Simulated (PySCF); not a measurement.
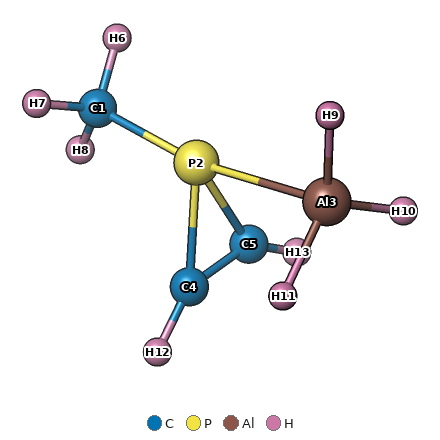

C₃H₈AlP, SMILES C[P+]1([AlH3-])C=C1, singlet. Vertical core-electron binding energies by ΔSCF (SCAN, pcX-2 on the ionised atom, pcseg-1 elsewhere, spin-free X2C; PySCF, at a GFN2-xTB geometry (no frequency check)), gas phase, against the vacuum level. One atom of each kind was ionised; within a panel, areas follow the number of like atoms and 2j + 1 (2p levels are split by first-order spin-orbit coupling, an approximation), each panel is scaled alone, Gaussians of 0.4 eV full width. Only the regions named are shown. Lines closer than the width merge in the curve. The order of lines from different atoms under 0.3 eV apart is within the error of the method.

> Predict the P 2p, C 1s and Al 2p photoelectron lines.

```csv
level,atoms,binding energy (eV)
P 2p1/2,P2,138.2
P 2p3/2,P2,137.3
C 1s,C1,291.0
C 1s,"C4, C5",291.0
Al 2p1/2,Al3,79.3
Al 2p3/2,Al3,78.8
```

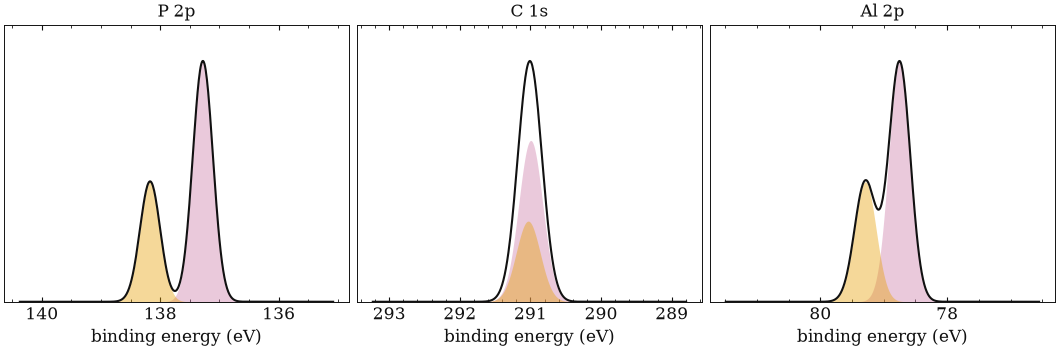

Note: the tight-binding geometry is rougher than a DFT one and adds to the error.

Timing: the PySCF run behind this (13 atoms in its input) took 42 s of wall time on one thread of Arm Neoverse V2, with a peak memory of 0.6 GiB. The host was shared, so the time is rough.
